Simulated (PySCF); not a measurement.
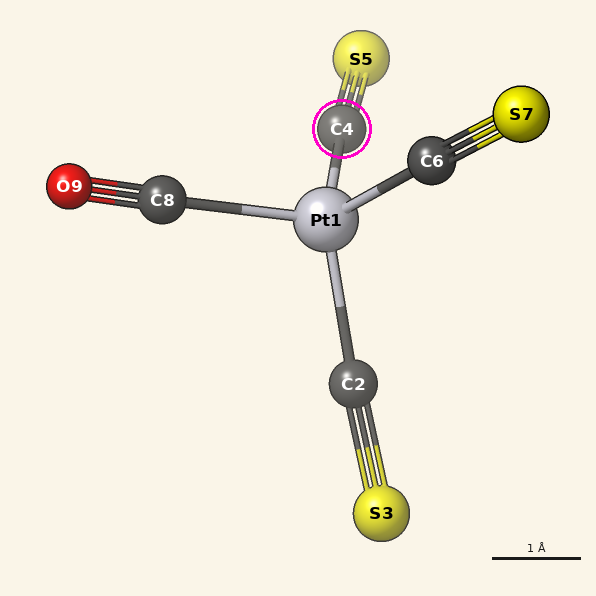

Orthographic view. Distant atoms are faded towards the background colour. The species is neutral and a spin singlet. The computed structure is the end point of a PBE0-D3(BJ)/def2-SVP optimisation. No frequency run is at hand to confirm it as a minimum.

> Name the neighbours of the circled atom.

The circled atom is C4; it is bonded to Pt1, S5.

> What is the shortest path along bonds from the circled atom to O9?

C4–Pt1–C8–O9, 3 bonds; through space the two are 4.16 Å apart.

> Which atom is nearest the viewer?

S7, 2.4 Å in front of the mean position.

> Of Pt1 and C4, which is nearer the viewer?

Pt1; the bond to C4 points away from the viewer, so it looks shorter than its 1.93 Å.

Timing: the PBE0-D3(BJ)/def2-SVP geometry optimisation behind this (9 atoms in its input) took 11 min on one thread of Intel Xeon at 2.5 GHz, with a peak memory of 0.63 GiB. The host was shared, so the time is rough.
